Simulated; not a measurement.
# 1T-CaF2 monolayer in a perpendicular field, part 4 of 4

Wanted: the out-of-plane response of the 1T-CaF2 monolayer. A positive field points along +c.

Plane-wave DFT, LDA, built-in PAW (the session's first sound run).

So far, equivalent conductor thickness p/(ε₀AE) (Å): step 9 (response, atoms held) 2.10; step 12 (ions relaxed) 3.31; step 15 (response at this level) 2.10.

## Step 17: Same geometry, cutoff 420 eV, functional PBE (run 2)

Level of this step: plane-wave DFT, PBE, built-in PAW.

The same run in the opposite field.

The input, input.yaml:

```yaml
crystal:
  lattice:
    - [3.5091688794, 0.0, 0.0]
    - [-1.7545844397, 3.0390293957, 0.0]
    - [0.0, 0.0, 19.8511204625]
  atoms:
    - { symbol: F, position: [0.6666666667, 0.3333333333, 0.4533749124] }
    - { symbol: Ca, position: [0.0, 0.0, 0.5] }
    - { symbol: F, position: [0.3333333333, 0.6666666667, 0.5466250876] }
kpoints:
  mp_grid: { grid: [6, 6, 1] }
hamiltonian:
  xc: pbe
scf:
  occupations: { method: fermi_dirac, width: 0.05 }
  convergence: { dr2_threshold: 1.0e-09 }
efield:
  axis: 3
  dipole_correction: true
  ramp_position: 0.97
  ramp_width: 0.06
  amplitude: -0.1
output:
  write_potential: true
  write_density: true
  volumetric_format: npy
```

The run is started by

```sh
> dft run input.yaml --threads 2 --pin off --max-ram 3072MiB --backend cpu --events-out ev --progress --plain --runs-dir out
```

Numbers of over 12 decimals in the logs are rounded to 6 here.

The log of the run:

```text
[...]
Crystal: 3 atoms, lattice volume = 211.702 Å³
Basis set: ecut = 420 eV, 4141 PW (Γ)
Bands: 16, of which v1, the nominal top of the filled ones, is band 12 counted from 1 (11 counted from 0)
Symmetry: 6 space group operations
k-points: 7 of 36 (time reversal used)
[...]
--- Band table (eV; the first three rows and the last of 7) ---
  k-point 0: bands = [... 8 lower, -7.8600, -6.8165, -6.7203, -6.7203, 0.7101, 1.6068, 2.0902, 3.2296]
  k-point 1: bands = [... 8 lower, -7.8207, -6.9398, -6.8090, -6.6902, 1.2227, 1.9733, 2.5025, 2.9839]
  k-point 2: bands = [... 8 lower, -7.6252, -7.0108, -7.0006, -6.6038, 2.2846, 2.4977, 3.2435, 3.7555]
  k-point 6: bands = [... 8 lower, -7.6914, -6.9054, -6.8599, -6.8516, 2.7521, 3.0844, 3.1138, 4.8199]
[key lines of the parts left out:]
SCF converged after 10 iterations
Free energy (F): -3439.329182 eV
Fermi energy:    -2.870775 eV
Dipole field:    D = -0.010538 V/Å  (p = -0.012328 e·Å, saw-weighted, corrected)
```

Wall time 1.9 s (2 threads of Arm Neoverse V1, shared host); peak memory 0.33 GiB; 3.6 s of CPU time.

The dipole is -0.0123 e·Å.

## Step 18: Response at this level

This step: plane-wave DFT, PBE, built-in PAW; response to a field along the normal, atoms held.

The induced dipole is that of a conductor 2.09 Å thick.

## Step 19: Same geometry, cutoff 500 eV, functional r2SCAN

This step: plane-wave DFT, r2SCAN, built-in PAW.

The geometry is kept and the functional is r2SCAN; other changes against the main runs: SCF threshold 1.0e-10 → 1.0e-09 eV, cutoff 420 → 500 and k-mesh 18×18×1 → 6×6×1.

input.yaml: that of step 17 with these lines changed.

```diff
@@ -12,3 +12,3 @@
 hamiltonian:
-  xc: pbe
+  xc: r2scan
 scf:
@@ -21,3 +21,3 @@
   ramp_width: 0.06
-  amplitude: -0.1
+  amplitude: 0.1
 output:
```

The log of the run:

```text
[...]
Crystal: 3 atoms, lattice volume = 211.702 Å³
Basis set: ecut = 500 eV, 5365 PW (Γ), exchange–correlation on 108×108×600 points (64 copies of the dense FFT grid, shifted against one another)
Bands: 16, of which v1, the nominal top of the filled ones, is band 12 counted from 1 (11 counted from 0)
Symmetry: 6 space group operations
k-points: 7 of 36 (time reversal used)
[...]
--- Band table (eV; the first three rows and the last of 7) ---
  k-point 0: bands = [... 8 lower, -8.3424, -7.3029, -7.2112, -7.2112, 1.1497, 1.9532, 2.3247, 3.4500]
  k-point 1: bands = [... 8 lower, -8.3062, -7.4201, -7.2980, -7.1804, 1.6598, 2.3613, 2.7023, 3.2933]
  k-point 2: bands = [... 8 lower, -8.1061, -7.4977, -7.4820, -7.0963, 2.6976, 2.8173, 3.6332, 3.9983]
  k-point 6: bands = [... 8 lower, -8.1747, -7.3949, -7.3489, -7.3366, 3.1359, 3.3817, 3.4128, 5.2923]
[key lines of the parts left out:]
SCF converged after 10 iterations
Free energy (F): -3447.478020 eV
Fermi energy:    -2.897196 eV
Dipole field:    D = 0.010149 V/Å  (p = 0.011874 e·Å, saw-weighted, corrected)
```

Wall time 6.8 s (2 threads); peak memory 0.68 GiB.

The dipole is 0.0119 e·Å.

## Step 20: Same geometry, cutoff 500 eV, functional r2SCAN (run 2)

The same run in the opposite field.

input.yaml: that of step 19 with these lines changed.

```diff
@@ -21,3 +21,3 @@
   ramp_width: 0.06
-  amplitude: 0.1
+  amplitude: -0.1
 output:
```

The log of the run:

```text
[...]
Crystal: 3 atoms, lattice volume = 211.702 Å³
Basis set: ecut = 500 eV, 5365 PW (Γ), exchange–correlation on 108×108×600 points (64 copies of the dense FFT grid, shifted against one another)
Bands: 16, of which v1, the nominal top of the filled ones, is band 12 counted from 1 (11 counted from 0)
Symmetry: 6 space group operations
k-points: 7 of 36 (time reversal used)
[...]
--- Band table (eV; the first three rows and the last of 7) ---
  k-point 0: bands = [... 8 lower, -8.3424, -7.3029, -7.2112, -7.2112, 1.1497, 1.9533, 2.3247, 3.4500]
  k-point 1: bands = [... 8 lower, -8.3062, -7.4201, -7.2980, -7.1804, 1.6598, 2.3613, 2.7023, 3.2933]
  k-point 2: bands = [... 8 lower, -8.1061, -7.4977, -7.4820, -7.0963, 2.6976, 2.8173, 3.6332, 3.9984]
  k-point 6: bands = [... 8 lower, -8.1747, -7.3949, -7.3489, -7.3366, 3.1359, 3.3817, 3.4128, 5.2923]
[key lines of the parts left out:]
SCF converged after 10 iterations
Free energy (F): -3447.478020 eV
Fermi energy:    -2.897196 eV
Dipole field:    D = -0.010149 V/Å  (p = -0.011874 e·Å, saw-weighted, corrected)
```

It took 6.8 s on 2 threads; peak memory 0.68 GiB.

The dipole is -0.0119 e·Å.

## Step 21: Response at this level

This step: plane-wave DFT, r2SCAN, built-in PAW; response to a field along the normal, atoms held.

The induced dipole is that of a conductor 2.01 Å thick.

## Step 22: Same geometry, cutoff 420 eV, functional HSE06

This step: plane-wave DFT, HSE06, built-in PAW.

The geometry is kept and the functional is HSE06; other changes against the main runs: SCF threshold 1.0e-10 → 1.0e-09 eV and k-mesh 18×18×1 → 6×6×1.

input.yaml: that of step 20 with these lines changed.

```diff
@@ -12,3 +12,3 @@
 hamiltonian:
-  xc: r2scan
+  xc: hse06
 scf:
@@ -21,3 +21,3 @@
   ramp_width: 0.06
-  amplitude: -0.1
+  amplitude: 0.1
 output:
```

The log of the run:

```text
[...]
Crystal: 3 atoms, lattice volume = 211.702 Å³
Basis set: ecut = 420 eV, 4141 PW (Γ)
Bands: 16, of which v1, the nominal top of the filled ones, is band 12 counted from 1 (11 counted from 0)
Symmetry: 6 space group operations
k-points: 7 of 36 (time reversal used)
[...]
k-point 0: bands = [... 8 lower, -9.4941, -8.3913, -8.2998, -8.2998, 1.0530, 1.7865]
  k-point 1: bands = [... 8 lower, -9.4580, -8.5147, -8.3896, -8.2671, 1.5649, 2.2090]
  k-point 2: bands = [... 8 lower, -9.2335, -8.5991, -8.5857, -8.1841, 2.7866, 3.2112]
  k-point 6: bands = [... 8 lower, -9.2979, -8.4961, -8.4500, -8.4332, 3.6426, 4.0018]
  guard bands above this table: 2 of the run's 16 bands. The solve was not asked for them (output.publish_guard_bands: true or output.eigenvalues: true publishes all)
[key lines of the parts left out:]
Free energy (F): -3439.866293 eV
Fermi energy:    -3.489461 eV
Dipole field:    D = 0.009880 V/Å  (p = 0.011559 e·Å, saw-weighted, corrected)
```

Wall time 38 s (2 threads); peak memory 1.7 GiB.

A gap read on the k-mesh alone can miss the band edges.

The dipole is 0.0116 e·Å.

## Step 23: Same geometry, cutoff 420 eV, functional HSE06 (run 2)

The same run in the opposite field.

input.yaml: that of step 22 with these lines changed.

```diff
@@ -21,3 +21,3 @@
   ramp_width: 0.06
-  amplitude: 0.1
+  amplitude: -0.1
 output:
```

The log of the run:

```text
[...]
Crystal: 3 atoms, lattice volume = 211.702 Å³
Basis set: ecut = 420 eV, 4141 PW (Γ)
Bands: 16, of which v1, the nominal top of the filled ones, is band 12 counted from 1 (11 counted from 0)
Symmetry: 6 space group operations
k-points: 7 of 36 (time reversal used)
[...]
--- Band table (eV; the first three rows and the last of 7) ---
  k-point 0: bands = [... 8 lower, -9.4941, -8.3913, -8.2998, -8.2998, 1.0530, 1.7865]
  k-point 1: bands = [... 8 lower, -9.4580, -8.5147, -8.3896, -8.2671, 1.5649, 2.2090]
  k-point 2: bands = [... 8 lower, -9.2335, -8.5991, -8.5857, -8.1841, 2.7866, 3.2112]
  k-point 6: bands = [... 8 lower, -9.2979, -8.4961, -8.4500, -8.4332, 3.6426, 4.0018]
[...]
[key lines of the parts left out:]
Free energy (F): -3439.866293 eV
Fermi energy:    -3.489462 eV
Dipole field:    D = -0.009880 V/Å  (p = -0.011559 e·Å, saw-weighted, corrected)
```

Run time: 38 s. Hardware: 2 threads; peak memory 1.7 GiB; 75 s of CPU time.

The dipole is -0.0116 e·Å.

## Step 24: Comparing the runs

Times are for 2 threads of Arm Neoverse V1, shared host. The runs compared:

| no. | functional | field | dipole along the normal (e·Å) | time | memory (GiB) |
| --- | --- | --- | --- | --- | --- |
| 1 | lda | 0.1 V/Å | 0.01237 | 1.8 s | 0.33 |
| 2 | lda | -0.1 V/Å | -0.01237 | 1.9 s | 0.33 |
| 3 | pbe | 0.1 V/Å | 0.01233 | 1.9 s | 0.33 |
| 4 | pbe | -0.1 V/Å | -0.01233 | 1.9 s | 0.33 |
| 5 | r2scan | 0.1 V/Å | 0.01187 | 6.8 s | 0.68 |
| 6 | r2scan | -0.1 V/Å | -0.01187 | 6.8 s | 0.68 |
| 7 | hse06 | 0.1 V/Å | 0.01156 | 38 s | 1.7 |
| 8 | hse06 | -0.1 V/Å | -0.01156 | 38 s | 1.7 |

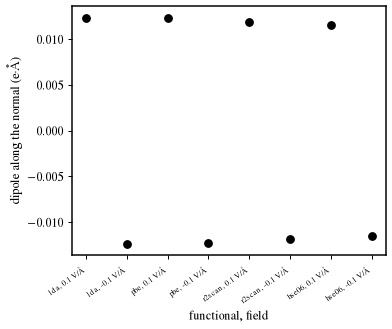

The series as plots.

## Step 25: Response at this level

This step: plane-wave DFT, HSE06, built-in PAW; response to a field along the normal, atoms held.

The induced dipole is that of a conductor 1.96 Å thick.

## Step 26: The same run with other settings: efield.amplitude = -0.1

This step: plane-wave DFT, LDA, built-in PAW.

A run with a changed input: it repeats the earlier run at 0.05 V/Å with efield.amplitude from 0.05 to -0.1.

input.yaml, the sections that differ from step 23:

```yaml
kpoints:
  mp_grid: { grid: [18, 18, 1] }
  band_path:
    path: [[0, 0, 0], [0.5, 0, 0], [0.33333333, 0.33333333, 0], [0, 0, 0]]
    npoints: 16
hamiltonian:
  xc: lda
scf:
  occupations: { method: fermi_dirac, width: 0.05 }
  convergence: { dr2_threshold: 1.0e-10 }
# crystal, efield, output: as in step 23
```

The log of the run:

```text
[...]
Crystal: 3 atoms, lattice volume = 211.702 Å³
Basis set: ecut = 420 eV, 4141 PW (Γ)
Bands: 16, of which v1, the nominal top of the filled ones, is band 12 counted from 1 (11 counted from 0)
Symmetry: 6 space group operations
k-points: 37 of 324 (time reversal used)
[...]
SCF iter   1: F=—  HF=-3367.628795 eV  |F-HF|=—  |Δ(HF+E_count)|=         —  Δρ=4.56e-2  dr2=4.81e0  ethr=3.10e-3  p=-0.023 e·Å  D=-1.98e-2 V/Å  ΔV_dip=0.39 eV  dr2_dipole=1.73e-4  V_vac-E_F(+/−)=8.70/10.06 eV  ⟨swp⟩=12.9  Hψ=5582  notcnv=0
[...]
SCF iter  10: F=-3365.976508 eV  HF=-3365.976508 eV  |F-HF|=1.32e-11  |Δ(HF+E_count)|=  3.16e-10  Δρ=2.54e-7  dr2=7.45e-11  ethr=1.00e-12  p=-0.012 e·Å  D=-1.06e-2 V/Å  ΔV_dip=0.21 eV  dr2_dipole=2.82e-13  V_vac-E_F(+/−)=4.67/6.21 eV  ⟨swp⟩=4.8  Hψ=3429  notcnv=0
SCF 1 converged in 10 iterations: F = -3365.976508 eV  dr2 = 7.45e-11
[...]
SCF converged after 10 iterations
Free energy (F): -3365.976508 eV
[...]
Internal energy: -3365.976508 eV  (E = F + TS)
E sigma→0 (E₀):  -3365.976508 eV
Fermi energy:    -3.188995 eV
Dipole field:    D = -0.010570 V/Å  (p = -0.012366 e·Å, saw-weighted, corrected)
Work function:   not extracted (applied field tilts the vacuum); planar V_es + V_field profile in the machine report
[...]
--- Band table (eV; the first three rows and the last of 37) ---
  k-point 0: bands = [... 8 lower, -8.2550, -7.1816, -7.0827, -7.0827, 0.3757, 1.5218, 2.0557, 2.7394]
  k-point 1: bands = [... 8 lower, -8.2478, -7.1665, -7.1126, -7.0935, 0.4406, 1.5579, 2.1002, 2.6989]
  k-point 2: bands = [... 8 lower, -8.2312, -7.2068, -7.1250, -7.1109, 0.6262, 1.6614, 2.2294, 2.6193]
  k-point 36: bands = [... 8 lower, -8.0852, -7.2721, -7.2271, -7.2170, 2.3055, 2.5554, 2.5852, 4.4187]
```

Wall time 12 s (2 threads); peak memory 0.43 GiB; 24 s of CPU time.

This step gave:

```
gap on the k-mesh                  : 7.314 eV
dipole along the normal            : -0.01237 e·Å
gap along the path                 : 7.311 eV
smallest direct gap along the path : 7.458 eV
gap, the smaller of path and mesh  : 7.311 eV
```

The electronic bands at the labelled points (eV, zero at the Fermi level of the run, which the smearing sets inside the gap):

```csv
point,band 9,band 10,band 11,band 12,band 13,band 14,band 15,band 16
Γ,-5.07,-3.99,-3.89,-3.89,3.56,4.71,5.24,5.93
M,-4.61,-4.36,-4.03,-3.89,5.09,5.50,6.93,7.17
K,-4.90,-4.08,-4.04,-4.03,5.49,5.74,5.77,7.61
Γ,-5.07,-3.99,-3.89,-3.89,3.56,4.71,5.24,5.93
```

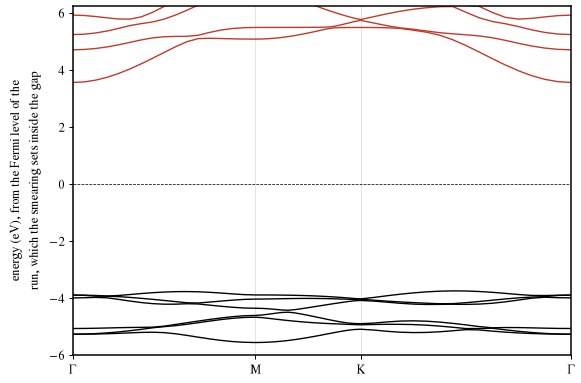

Electronic bands along the path; lines of filled and empty bands in two colours.

| quantity | this run | earlier run | difference |
| --- | --- | --- | --- |
| dipole along the normal (e·Å) | -0.01237 | 0.006183 | -0.019 |
| gap along the path (eV) | 7.311 | 7.324 | -0.014 |
| smallest direct gap along the path (eV) | 7.458 | 7.471 | -0.013 |
| gap on the k-mesh (eV) | 7.314 | 7.328 | -0.014 |

The applied field differs, and the slope found earlier predicts a dipole of -0.0124 e·Å; this run gives -0.0124 e·Å, in line with it.

Besides the dipole, what moves beyond 0.01 in its unit (for the dipole 0.5 % and 5e-5 e·Å): gap on the k-mesh (-0.0135 eV), gap along the path (-0.0135 eV) and smallest direct gap along the path (-0.0132 eV).

## Step 27: The same run with other settings

An input spoilt on purpose, to show how the run answers: it repeats the earlier run at 0.05 V/Å with kpoints.mp_grid.grid from [18, 18, 1] to [1, 1, 1], and scf.max_iter set to 60.

input.yaml: that of step 26 with these lines changed.

```diff
@@ -10,3 +10,3 @@
 kpoints:
-  mp_grid: { grid: [18, 18, 1] }
+  mp_grid: { grid: [1, 1, 1] }
   band_path:
@@ -19,2 +19,3 @@
   convergence: { dr2_threshold: 1.0e-10 }
+  max_iter: 60
 efield:
@@ -24,3 +25,3 @@
   ramp_width: 0.06
-  amplitude: -0.1
+  amplitude: 0.05
 output:
```

The log of the run:

```text
[...]
Crystal: 3 atoms, lattice volume = 211.702 Å³
Basis set: ecut = 420 eV, 4141 PW (Γ)
Bands: 16, of which v1, the nominal top of the filled ones, is band 12 counted from 1 (11 counted from 0)
Symmetry: 6 space group operations
k-points: 1
[...]
SCF iter   1: F=—  HF=-3367.700138 eV  |F-HF|=—  |Δ(HF+E_count)|=         —  Δρ=4.61e-2  dr2=5.07e0  ethr=3.10e-3  p=0.012 e·Å  D=9.89e-3 V/Å  ΔV_dip=-0.20 eV  dr2_dipole=4.46e-5  V_vac-E_F(+/−)=9.86/9.16 eV  ⟨swp⟩=13.0  Hψ=140  notcnv=0
[...]
SCF iter  11: F=-3365.889237 eV  HF=-3365.889237 eV  |F-HF|=2.18e-11  |Δ(HF+E_count)|=  3.27e-11  Δρ=9.75e-8  dr2=1.45e-11  ethr=1.00e-12  p=0.007 e·Å  D=5.92e-3 V/Å  ΔV_dip=-0.12 eV  dr2_dipole=2.96e-13  V_vac-E_F(+/−)=5.80/5.02 eV  ⟨swp⟩=4.0  Hψ=55  notcnv=0
SCF 1 converged in 11 iterations: F = -3365.889237 eV  dr2 = 1.45e-11
[...]
SCF converged after 11 iterations
Free energy (F): -3365.889237 eV
[...]
Internal energy: -3365.889237 eV  (E = F + TS)
E sigma→0 (E₀):  -3365.889237 eV
Fermi energy:    -3.189340 eV
Dipole field:    D = 0.005918 V/Å  (p = 0.006923 e·Å, saw-weighted, corrected)
Work function:   not extracted (applied field tilts the vacuum); planar V_es + V_field profile in the machine report
[...]
--- Band table (eV) ---
  k-point 0: bands = [... 8 lower, -8.1061, -7.0253, -6.8280, -6.8280, 0.4142, 1.4438, 2.1758, 2.9864]
```

Wall time 3.1 s (2 threads); peak memory 0.33 GiB; 6.1 s of CPU time.

| quantity | this run | earlier run | difference |
| --- | --- | --- | --- |
| dipole along the normal (e·Å) | 0.006923 | 0.006183 | 7.4e-4 |
| gap along the path (eV) | 7.161 | 7.324 | -0.16 |
| smallest direct gap along the path (eV) | 7.242 | 7.471 | -0.23 |
| gap on the k-mesh (eV) | 7.242 | 7.328 | -0.086 |

What moves beyond 0.01 in its unit (for the dipole 0.5 % and 5e-5 e·Å): smallest direct gap along the path (-0.229 eV), gap along the path (-0.164 eV), dipole along the normal (+0.00074 e·Å) and gap on the k-mesh (-0.0858 eV).

The fault (one k-point for a small cell) shows in the results, which are not taken further.

## Step 28: Results

```json
{"gap without field": "7.33 eV", "ionisation energy, upper face": "9.19 eV", "electron affinity, upper face": "1.86 eV", "equivalent conductor thickness, atoms held": "2.10 Å", "equivalent conductor thickness, atoms relaxed": "3.31 Å", "equivalent conductor thickness, LDA": "2.10 Å", "equivalent conductor thickness, PBE": "2.09 Å", "equivalent conductor thickness, r2SCAN": "2.01 Å", "equivalent conductor thickness, HSE06": "1.96 Å"}
```

The induced dipole equals that of a perfect conductor 2.10 Å thick, while the outer atoms lie 1.85 Å apart; an out-of-plane ε follows only once a thickness t is chosen, by 1 − 1/ε = 2.10 Å / t. The gap goes from 7.33 eV to 7.15 eV at 0.3 V/Å. In a field the lowest empty level of a wide-gap layer can be a state in the vacuum, whose place depends on the cell. Letting the atoms follow the field adds 1.21 Å to the equivalent conductor thickness: the ionic part of the response. Across the functionals the thickness runs from 1.96 to 2.10 Å; those runs use a coarser k-mesh, so they are to be compared with each other. Semilocal functionals give gaps that are too small, and excitons are not included.

[Logs are printed without paths, hosts, clocks, repeated set-up lines and the standing remarks that a program may print on its own settings, such as how far it seeks lower states.]

[Hosts, paths, dates, database ids (printed as entryN), source tags and the programs' standing remarks are cut or masked in the printed files.]

[Maps of the electrostatic potential energy from the program leave out the sawtooth potential of an applied field or a dipole correction, so their vacuum need not be flat; planar profiles and work functions include it.]
